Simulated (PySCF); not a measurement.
## C2H8SSi: one change and its effect

System: C2H8SSi.
Method of the first run: GIAO PBE0/STO-3G NMR shielding, non-relativistic, gas phase (PySCF 2.14.0).

The geometry comes from this level: PBE0-D3(BJ)/def2-SVP. Text and figures count atoms from 1; the logs count them from 0 in places.

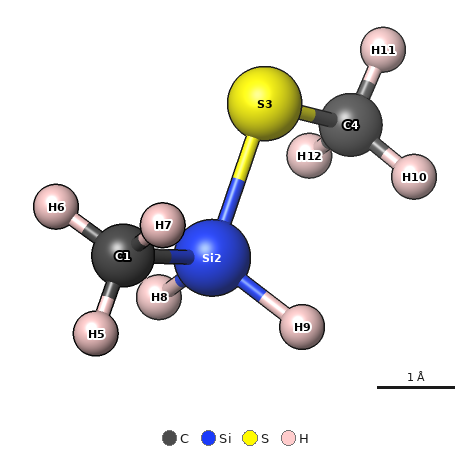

**Figure 1.** The structure as given in the input (ball-and-stick view, seen at a tilt; atoms are numbered from 1 in the order of the input). Bond lengths as drawn: C–H 1.10 Å, C–S 1.82 Å, C–Si 1.87 Å, H–Si 1.50 Å and S–Si 2.14 Å.

**Input, the first run**
```
{"job": {"kind": "nmr", "xc": "PBE0", "basis": "STO-3G", "pop": true}, "charge": 0, "multiplicity": 1}
C     -2.170328     0.192049    -0.112414
Si    -0.400779    -0.407467    -0.233715
S      0.845990     1.083221     0.673125
C      2.470896     0.281467     0.486023
H     -2.860218    -0.553890    -0.536145
H     -2.301406     1.135556    -0.663133
H     -2.448395     0.361640     0.938807
H     -0.000094    -0.621152    -1.661607
H     -0.221486    -1.716975     0.472129
H      2.511792    -0.673553     1.029297
H      3.215308     0.964079     0.918342
H      2.718979     0.116339    -0.572458
```

The first line tells a small driver script what to run in PySCF; the rest is the geometry in Å.

Launched with:
```bash
OMP_NUM_THREADS=1 python <driver script> task.json out
```

Hardware: 1 CPU thread, shared host.

**Output (the first run)**
```
coarse grid: 10384 points
cycle   1  E = -759.6845556510  dE = -3.570e-01  |g| = 3.010e-01  |ddm| = 3.924e+00
cycle   2  E = -759.6969380453  dE = -1.238e-02  |g| = 2.619e-01  |ddm| = 1.042e+00
cycle   3  E = -759.7233933827  dE = -2.646e-02  |g| = 1.843e-02  |ddm| = 4.792e-01
cycle   4  E = -759.7234880583  dE = -9.468e-05  |g| = 7.058e-03  |ddm| = 3.378e-02
cycle   5  E = -759.7235042870  dE = -1.623e-05  |g| = 8.946e-04  |ddm| = 1.162e-02
cycle   6  E = -759.7235045932  dE = -3.062e-07  |g| = 2.487e-04  |ddm| = 1.916e-03
final grid: 89064 points
cycle   7  E = -759.6991989624  dE = -3.356e-06  |g| = 4.426e-03  |ddm| = 1.368e-02
cycle   8  E = -759.6991994878  dE = -5.254e-07  |g| = 4.273e-03  |ddm| = 1.226e-02
cycle   9  E = -759.6992054571  dE = -5.969e-06  |g| = 1.333e-04  |ddm| = 6.013e-03
cycle  10  E = -759.6992054628  dE = -5.653e-09  |g| = 2.075e-05  |ddm| = 2.079e-04
cycle  11  E = -759.6992054629  dE = -1.361e-10  |g| = 5.273e-06  |ddm| = 3.912e-05
converged SCF energy = -759.6992054629

GIAO shielding tensors (ppm)
atom      isotropic    diamagn.    paramagn.     s11        s22        s33       span
  0 C      236.898     245.763      -8.865    229.860    238.735    242.099     12.239
  1 Si     540.198     871.591    -331.393    508.759    511.197    600.638     91.879
  2 S      868.772    1045.794    -177.022    747.711    798.894   1059.712    312.001
  3 C      212.544     246.254     -33.711    200.964    204.792    231.874     30.910
  4 H       32.576      29.362       3.214     26.788     28.843     42.098     15.309
  5 H       32.490      30.212       2.278     26.696     29.918     40.857     14.161
  6 H       32.489      30.210       2.279     26.616     30.054     40.798     14.182
  7 H       30.739      33.202      -2.463     26.457     28.821     36.938     10.481
  8 H       30.746      33.226      -2.481     26.436     28.899     36.903     10.467
  9 H       32.195      31.031       1.164     26.825     29.978     39.782     12.957
 10 H       31.899      28.842       3.057     26.189     28.404     41.104     14.915
 11 H       32.198      31.076       1.122     26.815     29.995     39.782     12.967
```

The input of the second run differs as follows (lines with − go, lines with + come):
```diff
-"basis": "STO-3G"
+"basis": "6-31G"
```

How does the second run compare with the first run?

The total energy of the second run is 5370.0 kcal/mol lower, which measures the change of settings and not a stability. The HOMO goes from −3.18 to −6.65 eV. The LUMO goes from 6.27 to 0.58 eV. The dipole moment goes from 0.88 to 1.61 D. Of all shieldings, the largest change is that of Si2, by −98.6 ppm. The SCF takes 12 iterations against 11. The basis functions go from 36 to 60.

**Output (the second run)**
```
coarse grid: 10384 points
cycle   1  E = -768.2747342605  dE =  8.561e-02  |g| = 3.364e-01  |ddm| = 2.956e+00
cycle   2  E = -768.2703853286  dE =  4.349e-03  |g| = 3.607e-01  |ddm| = 9.236e-01
cycle   3  E = -768.3101424210  dE = -3.976e-02  |g| = 1.585e-02  |ddm| = 4.657e-01
cycle   4  E = -768.3101984058  dE = -5.598e-05  |g| = 9.092e-03  |ddm| = 2.733e-02
cycle   5  E = -768.3102222554  dE = -2.385e-05  |g| = 1.504e-03  |ddm| = 1.193e-02
cycle   6  E = -768.3102229644  dE = -7.090e-07  |g| = 3.895e-04  |ddm| = 2.704e-03
final grid: 89064 points
cycle   7  E = -768.2568063072  dE = -1.945e-06  |g| = 7.541e-03  |ddm| = 1.888e-02
cycle   8  E = -768.2567982859  dE =  8.021e-06  |g| = 9.231e-03  |ddm| = 1.780e-02
cycle   9  E = -768.2568225280  dE = -2.424e-05  |g| = 1.868e-04  |ddm| = 9.988e-03
cycle  10  E = -768.2568225380  dE = -9.982e-09  |g| = 7.804e-05  |ddm| = 3.424e-04
cycle  11  E = -768.2568225397  dE = -1.657e-09  |g| = 1.223e-05  |ddm| = 7.983e-05
cycle  12  E = -768.2568225397  dE = -5.161e-11  |g| = 2.708e-06  |ddm| = 2.456e-05
converged SCF energy = -768.2568225397

GIAO shielding tensors (ppm)
atom      isotropic    diamagn.    paramagn.     s11        s22        s33       span
  0 C      204.667     252.411     -47.744    199.055    204.334    210.611     11.555
  1 Si     441.627     881.255    -439.628    401.229    418.098    505.554    104.325
  2 S      779.538    1057.372    -277.834    685.066    705.394    948.155    263.088
  3 C      184.289     252.782     -68.494    171.984    176.186    204.696     32.712
  4 H       32.346      29.184       3.162     26.950     28.993     41.095     14.146
  5 H       32.092      29.529       2.563     26.766     29.921     39.589     12.823
  6 H       32.102      29.528       2.573     26.716     30.053     39.537     12.820
  7 H       28.270      29.651      -1.381     24.476     26.378     33.955      9.480
  8 H       28.294      29.700      -1.406     24.490     26.453     33.940      9.450
  9 H       30.846      30.144       0.702     25.357     28.715     38.465     13.108
 10 H       30.498      30.000       0.498     24.650     27.358     39.486     14.836
 11 H       30.842      30.132       0.710     25.332     28.708     38.487     13.156
```

**The two runs side by side**

| quantity | the first run | the second run |
| --- | --- | --- |
| outcome | converged | converged |
| total energy (hartree) | −759.699205 | −768.256823 |
| HOMO (eV) | −3.18 | −6.65 |
| LUMO (eV) | 6.27 | 0.58 |
| dipole moment (D) | 0.88 | 1.61 |
| shielding of C1 (ppm) | 236.9 | 204.7 |
| shielding of Si2 (ppm) | 540.2 | 441.6 |
| shielding of S3 (ppm) | 868.8 | 779.5 |
| shielding of C4 (ppm) | 212.5 | 184.3 |
| shielding of H8 (ppm) | 30.7 | 28.3 |
| shielding of H9 (ppm) | 30.7 | 28.3 |
| shielding of H11 (ppm) | 31.9 | 30.5 |
| SCF iterations | 11 | 12 |
| basis functions | 36 | 60 |
| wall time (shared host) | 4.7 s | 9 s |

Hardware used for the timed runs behind this: one thread of Arm Neoverse N1. The machines were shared with other jobs.
